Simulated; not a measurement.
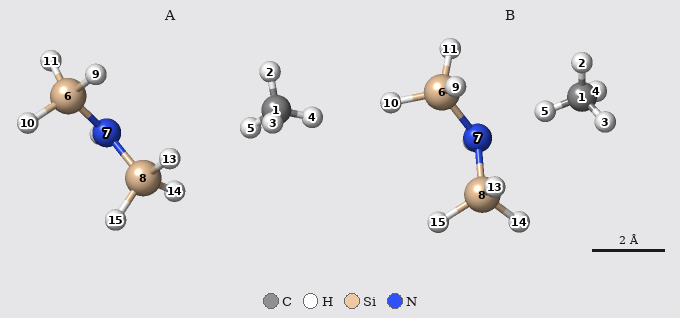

Two geometries of CH$_{11}$NSi$_{2}$, drawn at one scale. One is the start of a relaxation, the other its converged end. Style: ball-and-stick. Shown face on.

The calculation used RKS r2SCAN-D4/STO-3G. (no spin polarisation; force threshold 0.02 eV/Å; at most 40 steps)

**Which of the two is the end point?**

Structure B is the relaxed one. The run prepares the start of a later molecular dynamics calculation, from a guessed geometry. The largest move after the best rigid fit is that of an H atom, 1.89 Å. Largest moves by element: H 1.89 Å, C 1.03 Å, Si 0.96 Å, N 0.88 Å. Near-neighbour distances that change, for instance: H–N 1.007 → 1.041 Å, N–Si 1.732 → 1.758 Å, C–H 1.082 → 1.107 Å, H–Si 1.460 → 1.445 Å. Bond angles that change, for instance: Si–N–Si 128.4° → 121.9°, N–Si–H 105.7° → 108.9°, Si–N–H 114.7° → 111.9°. After 32 geometry steps the energy has fallen by 5.50 kcal/mol. The largest force component goes from 1.1 to 0.015 eV/Å. The forces were under the threshold at step 5 (counted from 0), but the run went on from there. The run took roughly 40 core-seconds on a shared host.

Limits of the set-up: the start holds two separate molecules, 2.8 Å apart at their closest, whose relative position is a soft coordinate; STO-3G is a minimal basis, so the numbers are rough.
